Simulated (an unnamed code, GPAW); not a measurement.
# Work function of 1T-SbSBr under In2Se2, AA' at several levels, part 2 of 3

How far do functional and basis move the work function of 1T-SbSBr under In2Se2, AA'? Where a layer proves gapped, the work function hangs on where the smearing puts the Fermi level, and the band edges take its place.

GPAW 26.7.0 and the unnamed code; unnamed-code plane waves; layer without images along its normal, relaxation of atoms and in-plane cell, with D3(BJ) dispersion (the session's first sound run).

So far. Step 2 (Relaxation): The relaxation lowered the energy of the cell by 0.354 eV.

### Step 3. Plane waves, PBE

With the geometry fixed, the planar mean of the potential gives the vacuum level on each side.

This step: GPAW, PAW setups; slab in vacuum (GPAW 26.7.0).

The cell differs from the one that the last finished run ended in (c 45.789 → 25.614 Å).

Contents of run.py:

```python
import json
import numpy as np
from ase import Atoms
from gpaw import GPAW, PW

slab = Atoms(
    ['Br', 'Sb', 'S', 'Se', 'In', 'In', 'Se'],
    positions=[
        [1.99656, 1.15271, 7.00000],
        [0.00000, -0.00000, 8.91688],
        [-0.00000, 2.30542, 10.27959],
        [0.00000, -0.00000, 13.19743],
        [-0.00000, 2.30542, 14.50744],
        [-0.00000, 2.30542, 17.30060],
        [0.00000, -0.00000, 18.61400]],
    cell=[[3.99311, -0.0, -0.0], [-1.99656, 3.45814, 0.0], [-0.0, -0.0, 25.614]],
    pbc=[True, True, False])

slab.calc = GPAW(mode=PW(400), xc='PBE', kpts={'size': (9, 9, 1), 'gamma': True},
                 occupations={'name': 'fermi-dirac', 'width': 0.05}, nbands='140%',
                 convergence={'density': 1e-05}, maxiter=200,
                 poissonsolver={'dipolelayer': 'xy'},
                 symmetry={'tolerance': 1e-3}, txt='slab.txt')
result = {}
energy = slab.get_potential_energy()
fermi = slab.calc.get_fermi_level()
v = slab.calc.get_electrostatic_potential().mean((0, 1)) - fermi
n = slab.calc.get_pseudo_density().mean((0, 1))
L = slab.cell[2, 2]
z = np.arange(len(v)) * L / len(v)
low, high = slab.positions[:, 2].min(), slab.positions[:, 2].max()
below, above = np.interp([low - 4.8, high + 4.8], z, v)
slopes = [np.interp(x, z, np.gradient(v, z)) for x in (low - 4.8, high + 4.8)]
eps = np.array([[slab.calc.get_eigenvalues(k, s) for k in range(len(slab.calc.get_ibz_k_points()))]
                for s in range(slab.calc.get_number_of_spins())]) - fermi
top, bottom = eps[eps < 0].max(), eps[eps > 0].min()
dipole = slab.get_dipole_moment()[2]
print(f'energy {energy:.4f} eV, Fermi level {fermi:.4f} eV, dipole {dipole:.5f} e A')
print(f'potential 4.8 A off the faces, from the Fermi level: lower {below:.4f} eV, upper {above:.4f} eV')
print(f'slope of the potential there: lower {slopes[0]:.5f}, upper {slopes[1]:.5f} eV/A')
print(f'nearest levels on the mesh: {top:.4f} and {bottom:.4f} eV')
print('magnetic moment', round(slab.get_magnetic_moment(), 3))
result.update(energy=energy, fermi=fermi, dipole=dipole, below=below, above=above, slopes=slopes, edges=[top, bottom],
              z=z.tolist(), v=v.tolist(), n=n.tolist(), positions=slab.positions.tolist(),
              forces=slab.get_forces(apply_constraint=False).tolist(), moments=slab.get_magnetic_moments().tolist())
json.dump(result, open('result.json', 'w'))
```

Run with:

```console
> OMP_NUM_THREADS=1 OPENBLAS_NUM_THREADS=1 python run.py
```

The log of the run:

```text
energy -25.4685 eV, Fermi level 0.3369 eV, dipole 0.00819 e A
potential 4.8 A off the faces, from the Fermi level: lower 5.3521 eV, upper 5.2418 eV
slope of the potential there: lower -0.00011, upper 0.00013 eV/A
nearest levels on the mesh: -0.5410 and 0.4422 eV
magnetic moment 0.0
```

This step gave:

```yaml
dipole_along_the_normal: 0.008189 e·Å
levels_nearest_the_fermi_level_on_the_mesh: -0.5410, 0.4422 eV from the Fermi level
upper_work_function: 5.242 eV
lower_work_function: 5.352 eV
upper_ionisation_energy: 5.783 eV
```

The electrostatic potential energy of an electron (without an applied field's), less the Fermi level, planar mean oscillates, so the rows of the table below give means over windows of 2.03 Å about each position, cut where the curve ends. Its maxima inside the range that stand out by 2 % of the span (Å: eV): 7.9: -0.884, 9.7: -6.16, 11.7: 4.38, 13.9: -6.65, 15.9: 2.31, 17.9: -6.58. Its minima: 7.0: -10.3, 9.0: -15.3, 10.2: -11.7, 13.2: -13.6, 14.5: -12.9, 17.3: -12.9, 18.6: -13.5.

Table of electrostatic potential energy of an electron (without an applied field's), less the Fermi level, planar mean by z; means over each step:

```tsv
z (Å)	electrostatic potential energy of an electron (without an applied field's), less the Fermi level, planar mean (eV)
1.01	5.35
3.04	5.35
5.08	5.01
7.11	-3.88
9.14	-9.50
11.17	-0.281
13.20	-6.58
15.23	-3.83
17.26	-7.05
19.29	-2.51
21.32	5.20
23.35	5.24
25.38	5.25
```

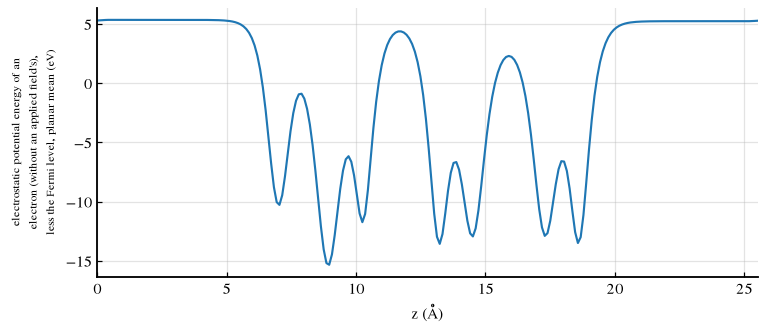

Electrostatic potential energy of an electron (without an applied field's), less the Fermi level, planar mean against z.

The pseudo valence density, planar mean oscillates, so the rows of the table below give means over windows of 1 Å about each position, cut where the curve ends. Its maxima inside the range that stand out by 2 % of the span (Å: e/Å³): 7.5: 0.310, 9.0: 1.15, 12.8: 0.277, 14.5: 1.01, 17.3: 1.01, 19.0: 0.277. Its minima: 7.9: 0.227, 11.7: 0.0456, 13.2: 0.180, 16.0: 0.0820, 18.6: 0.182.

The pseudo valence density, planar mean by z; means over each step:

```tsv
z (Å)	pseudo valence density, planar mean (e/Å³)
3	1.1e-5
4	2.4e-4
5	0.00610
6	0.114
7	0.290
8	0.289
9	0.811
10	0.339
11	0.169
12	0.0867
13	0.237
14	0.577
15	0.447
16	0.102
17	0.598
18	0.451
19	0.215
20	0.0447
21	0.00233
22	1.3e-4
23	7.6e-6
```

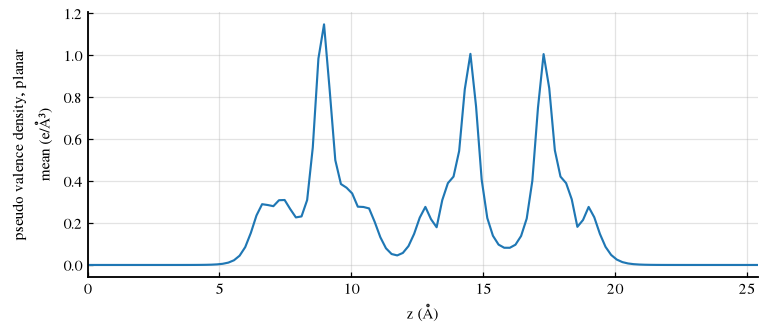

Pseudo valence density, planar mean, plotted against z.

Force by atom:

```tsv
atom	x (eV/Å)	y (eV/Å)	z (eV/Å)	size
Br1	0.0000	0.0000	-0.0768	0.0768
Sb2	0.0000	0.0000	-0.0639	0.0639
S3	0.0000	0.0000	-0.0288	0.0288
Se4	0.0000	0.0000	0.0526	0.0526
In5	0.0000	0.0000	0.0125	0.0125
In6	0.0000	0.0000	0.0522	0.0522
Se7	0.0000	0.0000	0.0512	0.0512
```

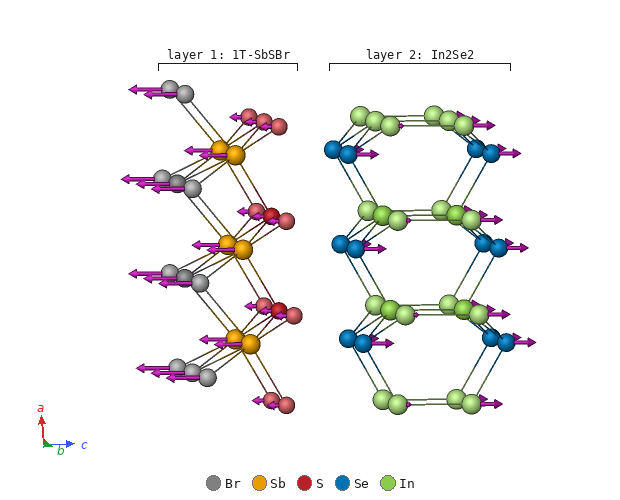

Force as arrows, the longest 0.0768 eV/Å. 2×1×1 cells are drawn. Some periodic images of atoms are drawn too.

The layer is gapped, so the Fermi level lies somewhere inside the gap, set by smearing and numerics, and these work functions are no property of the material; the band edges below the vacuum level are. The potential is flat to 1.3e-4 eV/Å where it is read, so the vacuum is wide enough. The geometry is the other program's minimum (found with a dispersion term); here the largest force on a free atom is 0.077 eV/Å.

### Step 4. OptPBE vdW: xc = "optPBE-vdW"

The same geometry under optPBE-vdW, to see how far the functional moves the levels against the vacuum (the van der Waals functionals take revPBE setups).

Changes to run.py since step 3:

```diff
@@ -18,3 +18,3 @@
 
-slab.calc = GPAW(mode=PW(400), xc='PBE', kpts={'size': (9, 9, 1), 'gamma': True},
+slab.calc = GPAW(mode=PW(400), xc='optPBE-vdW', kpts={'size': (9, 9, 1), 'gamma': True},
                  occupations={'name': 'fermi-dirac', 'width': 0.05}, nbands='140%',
```

The log of the run:

```text
energy -111.9173 eV, Fermi level 0.2351 eV, dipole 0.00722 e A
potential 4.8 A off the faces, from the Fermi level: lower 5.5494 eV, upper 5.4517 eV
slope of the potential there: lower -0.00013, upper 0.00018 eV/A
nearest levels on the mesh: -0.5596 and 0.4610 eV
magnetic moment 0.0
```

This step gave:

| Property | Result |
| --- | --- |
| dipole along the normal | 0.007217 e·Å |
| levels nearest the Fermi level on the mesh | -0.5596, 0.4610 eV from the Fermi level |
| upper work function | 5.452 eV |
| lower work function | 5.549 eV |
| upper ionisation energy | 6.011 eV |

The electrostatic potential energy of an electron (without an applied field's), less the Fermi level, planar mean oscillates, so the rows of the table below give means over windows of 2.03 Å about each position, cut where the curve ends. Its maxima inside the range that stand out by 2 % of the span (Å: eV): 7.9: -0.920, 9.7: -6.17, 11.7: 4.47, 13.9: -6.65, 15.9: 2.25, 17.9: -6.58. Its minima: 7.0: -10.2, 9.0: -15.4, 10.2: -11.7, 13.2: -13.5, 14.5: -12.9, 17.3: -12.9, 18.6: -13.5.

Table of electrostatic potential energy of an electron (without an applied field's), less the Fermi level, planar mean by z; means over each step:

```tsv
z (Å)	electrostatic potential energy of an electron (without an applied field's), less the Fermi level, planar mean (eV)
1.01	5.54
3.04	5.55
5.08	5.18
7.11	-3.85
9.14	-9.54
11.17	-0.208
13.20	-6.54
15.23	-3.86
17.26	-7.06
19.29	-2.42
21.32	5.40
23.35	5.45
25.38	5.46
```

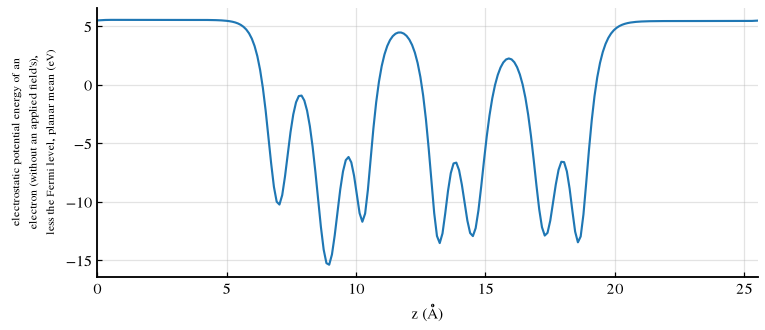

Electrostatic potential energy of an electron (without an applied field's), less the Fermi level, planar mean, plotted against z.

The pseudo valence density, planar mean oscillates, so the rows of the table below give means over windows of 2 Å about each position, cut where the curve ends. Its maxima inside the range that stand out by 2 % of the span (Å: e/Å³): 7.5: 0.310, 9.0: 1.15, 12.8: 0.277, 14.5: 1.01, 17.3: 1.01, 19.0: 0.277. Its minima: 7.9: 0.226, 11.7: 0.0459, 13.2: 0.180, 16.0: 0.0812, 18.6: 0.182.

Pseudo valence density, planar mean against z; means over each step:

```tsv
z (Å)	pseudo valence density, planar mean (e/Å³)
2	1.7e-6
4	7.3e-4
6	0.130
8	0.441
10	0.412
12	0.129
14	0.520
16	0.188
18	0.495
20	0.0745
22	3.5e-4
24	1.5e-6
```

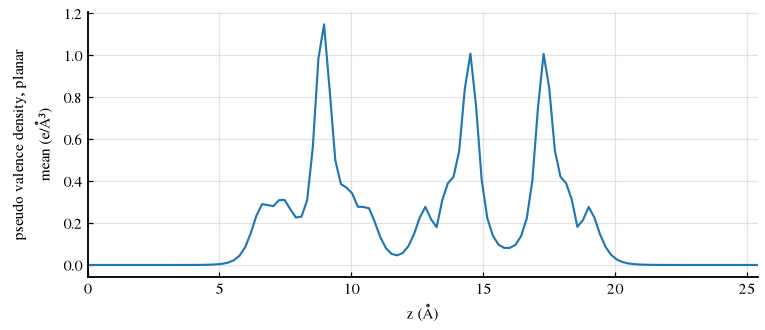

Pseudo valence density, planar mean, plotted against z.

Force by atom:

```tsv
atom	x (eV/Å)	y (eV/Å)	z (eV/Å)	size
Br1	0.000	0.000	-0.256	0.256
Sb2	0.000	0.000	-0.079	0.079
S3	0.000	0.000	0.211	0.211
Se4	0.000	0.000	-0.203	0.203
In5	0.000	0.000	0.089	0.089
In6	0.000	0.000	-0.033	0.033
Se7	0.000	0.000	0.272	0.272
```

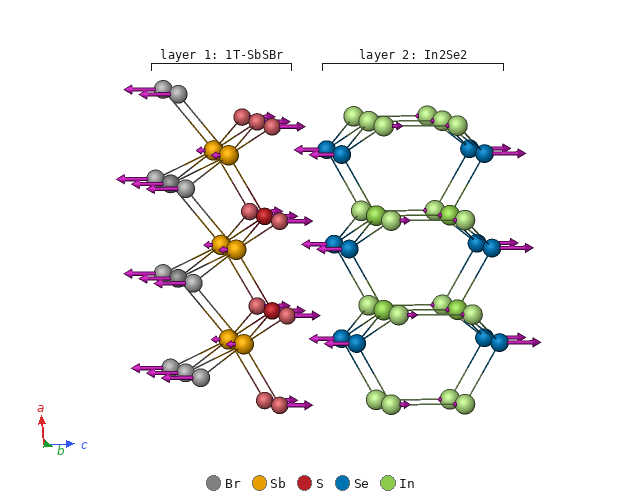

Force as arrows, the longest 0.272 eV/Å. 2×1×1 cells are drawn. Some periodic images of atoms are drawn too.

The highest filled level lies 0.560 eV under the Fermi level, so the ionisation energy from the upper face is 5.452 + 0.560 = 6.011 eV, against 5.783 eV in the base run.

### Step 5. Self-consistent run: xc = "revPBE"

The same geometry under revPBE, to see how far the functional moves the levels against the vacuum.

Changes to run.py since step 4:

```diff
@@ -18,3 +18,3 @@
 
-slab.calc = GPAW(mode=PW(400), xc='optPBE-vdW', kpts={'size': (9, 9, 1), 'gamma': True},
+slab.calc = GPAW(mode=PW(400), xc='revPBE', kpts={'size': (9, 9, 1), 'gamma': True},
                  occupations={'name': 'fermi-dirac', 'width': 0.05}, nbands='140%',
```

The log of the run:

```text
energy -23.5562 eV, Fermi level 0.4487 eV, dipole 0.00782 e A
potential 4.8 A off the faces, from the Fermi level: lower 5.2377 eV, upper 5.1322 eV
slope of the potential there: lower -0.00011, upper 0.00014 eV/A
nearest levels on the mesh: -0.5681 and 0.4700 eV
magnetic moment 0.0
```

Numbers from this step:

* dipole along the normal: 0.007820 e·Å
* levels nearest the Fermi level on the mesh: -0.5681, 0.4700 eV from the Fermi level
* upper work function: 5.132 eV
* lower work function: 5.238 eV
* upper ionisation energy: 5.700 eV

The electrostatic potential energy of an electron (without an applied field's), less the Fermi level, planar mean oscillates, so the rows of the table below give means over windows of 2.03 Å about each position, cut where the curve ends. Its maxima inside the range that stand out by 2 % of the span (Å: eV): 7.9: -0.988, 9.7: -6.27, 11.7: 4.24, 13.9: -6.76, 15.9: 2.17, 17.9: -6.69. Its minima: 7.0: -10.4, 9.0: -15.4, 10.2: -11.8, 13.2: -13.7, 14.5: -13.0, 17.3: -13.0, 18.6: -13.6.

The electrostatic potential energy of an electron (without an applied field's), less the Fermi level, planar mean by z; means over each step:

```tsv
z (Å)	electrostatic potential energy of an electron (without an applied field's), less the Fermi level, planar mean (eV)
1.01	5.23
3.04	5.24
5.08	4.90
7.11	-3.98
9.14	-9.61
11.17	-0.401
13.20	-6.69
15.23	-3.96
17.26	-7.17
19.29	-2.60
21.32	5.09
23.35	5.13
25.38	5.14
```

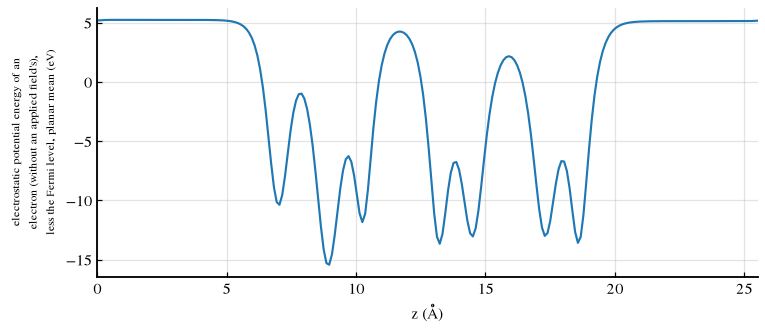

Electrostatic potential energy of an electron (without an applied field's), less the Fermi level, planar mean against z.

The highest filled level lies 0.568 eV under the Fermi level, so the ionisation energy from the upper face is 5.132 + 0.568 = 5.700 eV, against 5.783 eV in the base run.

### Step 6. Self-consistent run: xc = "RPBE"

The same geometry under RPBE, to see how far the functional moves the levels against the vacuum.

Changes to run.py since step 5:

```diff
@@ -18,3 +18,3 @@
 
-slab.calc = GPAW(mode=PW(400), xc='revPBE', kpts={'size': (9, 9, 1), 'gamma': True},
+slab.calc = GPAW(mode=PW(400), xc='RPBE', kpts={'size': (9, 9, 1), 'gamma': True},
                  occupations={'name': 'fermi-dirac', 'width': 0.05}, nbands='140%',
```

The log of the run:

```text
energy -23.2998 eV, Fermi level 0.4690 eV, dipole 0.00771 e A
potential 4.8 A off the faces, from the Fermi level: lower 5.2374 eV, upper 5.1333 eV
slope of the potential there: lower -0.00011, upper 0.00014 eV/A
nearest levels on the mesh: -0.5766 and 0.4783 eV
magnetic moment 0.0
```

This step gave:

| Property | Result |
| --- | --- |
| dipole along the normal | 0.007714 e·Å |
| levels nearest the Fermi level on the mesh | -0.5766, 0.4783 eV from the Fermi level |
| upper work function | 5.133 eV |
| lower work function | 5.237 eV |
| upper ionisation energy | 5.710 eV |

The electrostatic potential energy of an electron (without an applied field's), less the Fermi level, planar mean oscillates, so the rows of the table below give means over windows of 2.03 Å about each position, cut where the curve ends. Its maxima inside the range that stand out by 2 % of the span (Å: eV): 7.9: -1.03, 9.7: -6.30, 11.7: 4.20, 13.9: -6.80, 15.9: 2.12, 17.9: -6.72. Its minima: 7.0: -10.4, 9.0: -15.5, 10.2: -11.9, 13.2: -13.7, 14.5: -13.1, 17.3: -13.0, 18.6: -13.6.

Table of electrostatic potential energy of an electron (without an applied field's), less the Fermi level, planar mean by z; means over each step:

```tsv
z (Å)	electrostatic potential energy of an electron (without an applied field's), less the Fermi level, planar mean (eV)
1.01	5.23
3.04	5.24
5.08	4.89
7.11	-4.01
9.14	-9.65
11.17	-0.440
13.20	-6.73
15.23	-4.01
17.26	-7.21
19.29	-2.63
21.32	5.09
23.35	5.13
25.38	5.14
```

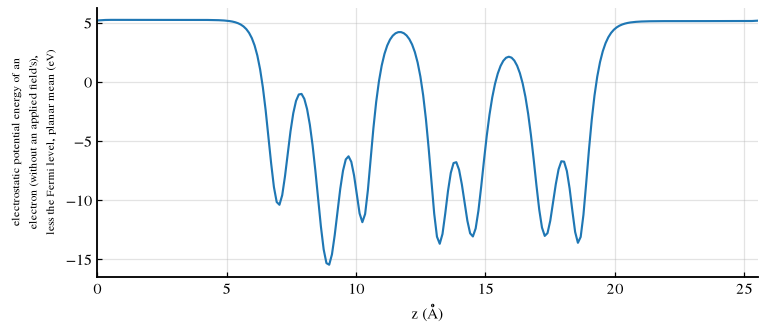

Electrostatic potential energy of an electron (without an applied field's), less the Fermi level, planar mean, plotted against z.

The highest filled level lies 0.577 eV under the Fermi level, so the ionisation energy from the upper face is 5.133 + 0.577 = 5.710 eV, against 5.783 eV in the base run.

### Step 7. Real-space grid: mode = "fd"

A real-space grid is a second complete basis, so it checks the plane-wave result.

Changes to run.py since step 6:

```diff
@@ -3,3 +3,3 @@
 from ase import Atoms
-from gpaw import GPAW, PW
+from gpaw import GPAW
 
@@ -18,3 +18,3 @@
 
-slab.calc = GPAW(mode=PW(400), xc='RPBE', kpts={'size': (9, 9, 1), 'gamma': True},
+slab.calc = GPAW(mode='fd', h=0.18, xc='PBE', kpts={'size': (9, 9, 1), 'gamma': True},
                  occupations={'name': 'fermi-dirac', 'width': 0.05}, nbands='140%',
```

The log of the run:

```text
energy -25.9467 eV, Fermi level -5.2965 eV, dipole 0.00820 e A
potential 4.8 A off the faces, from the Fermi level: lower 5.3525 eV, upper 5.2405 eV
slope of the potential there: lower -0.00003, upper 0.00010 eV/A
nearest levels on the mesh: -0.5406 and 0.4418 eV
magnetic moment 0.0
```

Numbers from this step:

- dipole along the normal: 0.008202 e·Å
- levels nearest the Fermi level on the mesh: -0.5406, 0.4418 eV from the Fermi level
- upper work function: 5.240 eV
- lower work function: 5.353 eV
- upper ionisation energy: 5.781 eV

The electrostatic potential energy of an electron (without an applied field's), less the Fermi level, planar mean oscillates, so the rows of the table below give means over windows of 2.05 Å about each position, cut where the curve ends. Its maxima inside the range that stand out by 2 % of the span (Å: eV): 7.8: -0.862, 9.7: -6.15, 11.7: 4.38, 13.9: -6.65, 15.9: 2.30, 18.0: -6.50. Its minima: 7.0: -10.3, 8.9: -15.3, 10.2: -11.7, 13.3: -13.5, 14.5: -13.0, 17.3: -12.9, 18.6: -13.5.

Table of electrostatic potential energy of an electron (without an applied field's), less the Fermi level, planar mean by z; means over each step:

```tsv
z (Å)	electrostatic potential energy of an electron (without an applied field's), less the Fermi level, planar mean (eV)
1.02	5.35
3.07	5.35
5.12	4.94
7.17	-4.03
9.22	-9.85
11.28	0.443
13.32	-7.45
15.37	-2.95
17.42	-8.00
19.47	-1.04
21.52	5.22
23.57	5.24
```

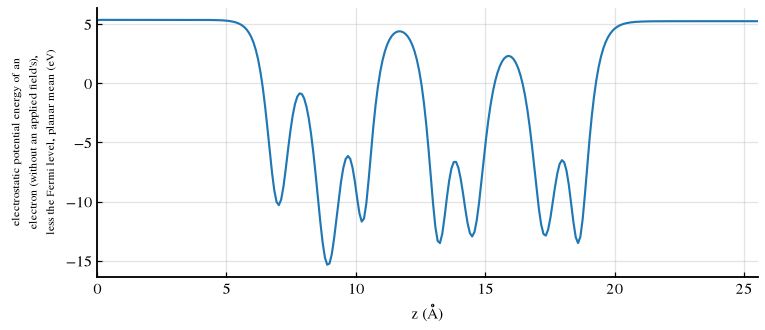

Electrostatic potential energy of an electron (without an applied field's), less the Fermi level, planar mean, plotted against z.

The highest filled level lies 0.541 eV under the Fermi level, so the ionisation energy from the upper face is 5.240 + 0.541 = 5.781 eV, against 5.783 eV in the base run.

### Step 8. Atomic orbitals: mode = "lcao"

Atom-centred orbitals end a few angstrom from the surface, which tests how much the density's tail matters.

Changes to run.py since step 7:

```diff
@@ -18,4 +18,4 @@
 
-slab.calc = GPAW(mode='fd', h=0.18, xc='PBE', kpts={'size': (9, 9, 1), 'gamma': True},
-                 occupations={'name': 'fermi-dirac', 'width': 0.05}, nbands='140%',
+slab.calc = GPAW(mode='lcao', basis='dzp', h=0.18, xc='PBE', kpts={'size': (9, 9, 1), 'gamma': True},
+                 occupations={'name': 'fermi-dirac', 'width': 0.05}, nbands='120%',
                  convergence={'density': 1e-05}, maxiter=200,
```

The log of the run:

```text
energy -23.7701 eV, Fermi level -5.0689 eV, dipole 0.00107 e A
potential 4.8 A off the faces, from the Fermi level: lower 5.0782 eV, upper 5.0596 eV
slope of the potential there: lower -0.00000, upper -0.00000 eV/A
nearest levels on the mesh: -0.5189 and 0.4325 eV
magnetic moment 0.0
```

Numbers from this step:

* dipole along the normal: 0.001074 e·Å
* levels nearest the Fermi level on the mesh: -0.5189, 0.4325 eV from the Fermi level
* upper work function: 5.060 eV
* lower work function: 5.078 eV
* upper ionisation energy: 5.578 eV

The highest filled level lies 0.519 eV under the Fermi level, so the ionisation energy from the upper face is 5.060 + 0.519 = 5.578 eV, against 5.783 eV in the base run.

(Part 2 of 3 ends here.)

[Logs are printed without paths, hosts, clocks, repeated set-up lines and the standing remarks that a program may print on its own settings, such as how far it seeks lower states.]

[Hosts, paths, dates, database ids (printed as entryN), source tags and the programs' standing remarks are cut or masked in the printed files.]
